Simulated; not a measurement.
## CH2F3: a changed input and its effect

System: CH2F3, multiplicity 2.
Method of the first run: UKS r2SCAN0-D4/def2-TZVPP.

The geometry comes from this level: PBE0-D4/def2-TZVP. Text and figures count atoms from 1; the logs count them from 0 in places.

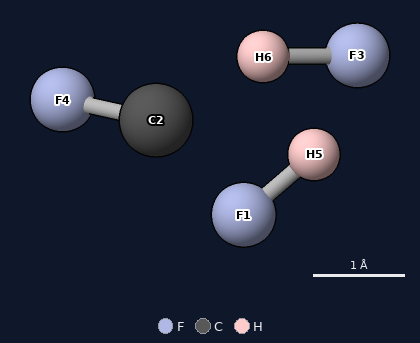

Figure 1. The input geometry (ball-and-stick view, seen at a tilt; atoms are numbered from 1 in the order of the input).

The input, the first run:
```yaml
crystal:
  periodic: [false, false, false]
  atoms:
    - {symbol: F, position_ang: [0.316761, 0.721767, -0.962584]}
    - {symbol: C, position_ang: [0.293747, 0.469796, 0.870957]}
    - {symbol: F, position_ang: [-1.133478, -0.948127, -0.450378]}
    - {symbol: F, position_ang: [1.524634, 0.283221, 1.105030]}
    - {symbol: H, position_ang: [-0.393559, -0.030296, -1.020530]}
    - {symbol: H, position_ang: [-0.608005, -0.496460, 0.457605]}
basis:
  gaussian: {orbitals: def2-TZVPP}
magnetization: {spin_polarized: true, initial_magnetization: 1}
hamiltonian: {xc: {name: r2SCAN0}, dispersion: d4}
```

Command:
```bash
dft run in.yaml --threads 4 --pin off --events-out ev --progress --plain --max-ram 9574MiB
```

Hardware: 4 threads of Arm Neoverse V1, 23 GiB of memory available, shared host.

Output (the first run):
```
Functional definition: r2SCAN0
  parameter a = 0.25
  parameter k0 = 0.174
  parameter k1 = 0.065
  parameter a1 = 4.9479
  exchange = (1 - a)*r2scan_x(k0 = k0, k1 = k1, a1 = a1) + a*exact_x
  correlation = r2scan_c
766 factors; their error is unknown
mean field evaluation 1: about -9212.5722 eV, gradient 2.7e1 eV
mean field evaluation 2: about -9210.3809 eV, gradient 3.9e1 eV
mean field evaluation 4: about -9214.6765 eV, gradient 1.1e0 eV
mean field evaluation 8: about -9214.6835 eV, gradient 6.3e-2 eV
mean field evaluation 16: about -9214.7186 eV, gradient 7.4e-4 eV
mean field -9214.71862729 eV, -338.6346635924 hartree, gradient 4.7e-5 eV, S^2 0.756529; 0 other end points of the search recorded, 0 dependent functions left out
reference -9214.71863300 eV, -338.6346638021 hartree; 18, 17 occupied and 134, 135 virtual orbitals, 766 factors
Total energy: -9214.73384791 eV, -338.6352229399 hartree
```

The input of the second run differs as follows (lines with − go, lines with + come):
```diff
-    - {symbol: F, position_ang: [0.316761, 0.721767, -0.962584]}
-    - {symbol: C, position_ang: [0.293747, 0.469796, 0.870957]}
-    - {symbol: F, position_ang: [-1.133478, -0.948127, -0.450378]}
-    - {symbol: F, position_ang: [1.524634, 0.283221, 1.105030]}
-    - {symbol: H, position_ang: [-0.393559, -0.030296, -1.020530]}
-    - {symbol: H, position_ang: [-0.608005, -0.496460, 0.457605]}
+    - {symbol: F, position_ang: [0.315523, 0.762943, -1.301814]}
+    - {symbol: C, position_ang: [0.408253, 0.478266, 1.212404]}
+    - {symbol: F, position_ang: [-1.251837, -1.021726, -0.329503]}
+    - {symbol: F, position_ang: [1.654594, 0.352212, 1.271800]}
+    - {symbol: H, position_ang: [-0.355094, 0.107738, -1.274846]}
+    - {symbol: H, position_ang: [-0.771339, -0.679534, 0.422061]}
```

What does this change do to the results?

With the same method and basis, the second run lies 7.7 kcal/mol lower. On the same kind of shared host the second run took about 2.4 times as long.

Output (the second run):
```
Functional definition: r2SCAN0
  parameter a = 0.25
  parameter k0 = 0.174
  parameter k1 = 0.065
  parameter a1 = 4.9479
  exchange = (1 - a)*r2scan_x(k0 = k0, k1 = k1, a1 = a1) + a*exact_x
  correlation = r2scan_c
766 factors; their error is unknown
mean field evaluation 1: about -9212.4230 eV, gradient 3.0e1 eV
mean field evaluation 2: about -9210.7663 eV, gradient 4.0e1 eV
mean field evaluation 4: about -9214.9982 eV, gradient 1.6e0 eV
mean field evaluation 8: about -9215.0114 eV, gradient 1.1e-1 eV
mean field evaluation 16: about -9215.0512 eV, gradient 9.9e-3 eV
mean field evaluation 32: about -9215.0512 eV, gradient 4.8e-5 eV
mean field -9215.05115237 eV, -338.6468836638 hartree, gradient 1.6e-5 eV, S^2 0.756530; 2 other end points of the search recorded, 0 dependent functions left out
reference -9215.05115835 eV, -338.6468838832 hartree; 18, 17 occupied and 134, 135 virtual orbitals, 766 factors
Total energy: -9215.06641073 eV, -338.6474443979 hartree
```

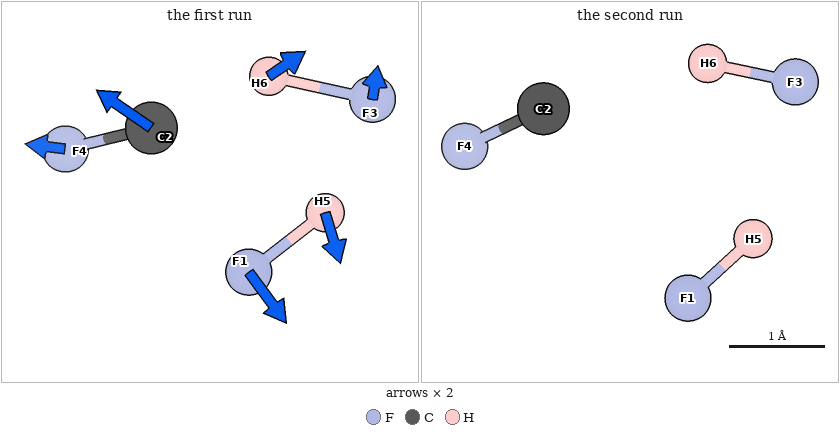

Figure 2. The two input geometries at one scale (ball-and-stick view, seen on its broad side). The blue arrows on the first give the shifts of the atoms after the best rigid fit, magnified 2 times. The atom that moves furthest after the best rigid fit is C2 (0.36 Å). Largest moves by element: C 0.36 Å, F 0.34 Å, H 0.29 Å. Among the contacts that change: F3–H6 1.142 → 0.955 Å, F1–H5 1.036 → 0.938 Å, C2–F4 1.267 → 1.254 Å.

The two runs side by side:

| quantity | the first run | the second run |
| --- | --- | --- |
| outcome | converged | converged |
| total energy (hartree) | −338.635223 | −338.647444 |
| ⟨S²⟩ | 0.757 | 0.757 |
| basis functions | 152 | 152 |
| wall time (shared host) | 3 s | 7 s |
